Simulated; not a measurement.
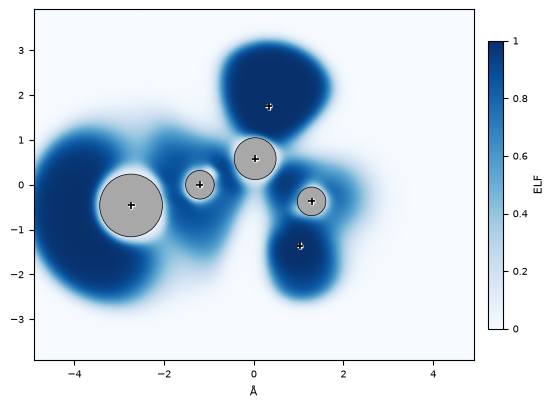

The ELF on a plane through atoms (crosses mark nuclei in the plane; grey discs cover the cores).

All numbers below come from isolated molecule in a Gaussian basis; Kohn-Sham density functional theory, functional PBE0.

Candidates:
A. C$_{2}$HAlSi
B. CH$_{3}$F$_{3}$OTi
C. BH$_{4}$N$_{2}$Si (charge +1)

**Which candidate gave the map?**

Candidate C: BH$_{4}$N$_{2}$Si on the plane of atoms N2, B1 and H8, which holds B, N, Si and H. B–N (1.36 Å): the ELF peaks at about 0.90 between the atoms (a polar covalent bond). Si–N (1.60 Å): the ELF peaks at about 0.85 between the atoms (a short, strongly polar bond).

Time and hardware: 3 timed runs behind this took 1.6 to 13 s of wall time each, on 1 to 2 threads of AMD EPYC 9R45 (Zen 5) or Intel Xeon at 2.5 GHz (Skylake/Cascade Lake). Shared hosts; development build.
